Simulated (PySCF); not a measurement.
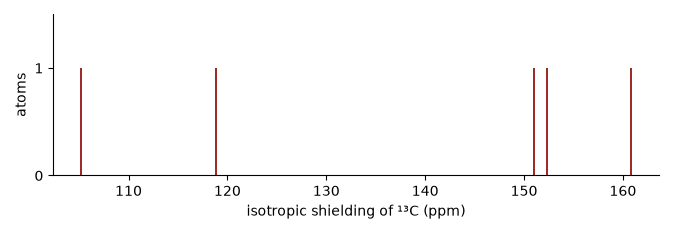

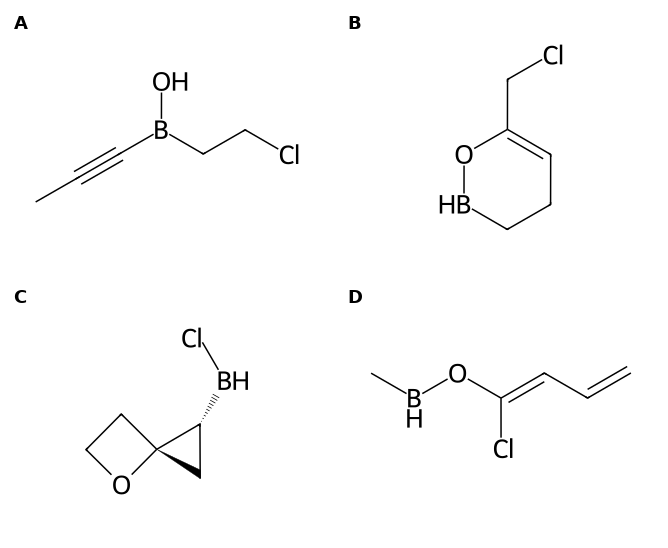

The sticks are computed shieldings of one of the molecules, for one fixed geometry (GFN2-xTB) with near-equal lines merged to their mean. Low shielding means a high chemical shift. Method: GIAO PBE0/pcSseg-1 NMR shielding, non-relativistic, gas phase (PySCF 2.14.0).

Match the spectrum to a structure.

C, `ClB[C@@H]1C[C@@]12CCO2`. Its 5 C atoms give lines at 105.2, 118.8, 151.0, 152.3, 160.8 ppm.

The geometry is semi-empirical. Around B such bond lengths and angles can be off by a tenth of an ångström or more and by several degrees, and values that hang on the shape move with them.

Run times: 4 timed runs behind this (PBE0/pcSseg-1 NMR shielding; inputs of 16 atoms) took 27 to 32 s of wall time each, on one thread of Arm Neoverse V2. The hosts were shared with other jobs.
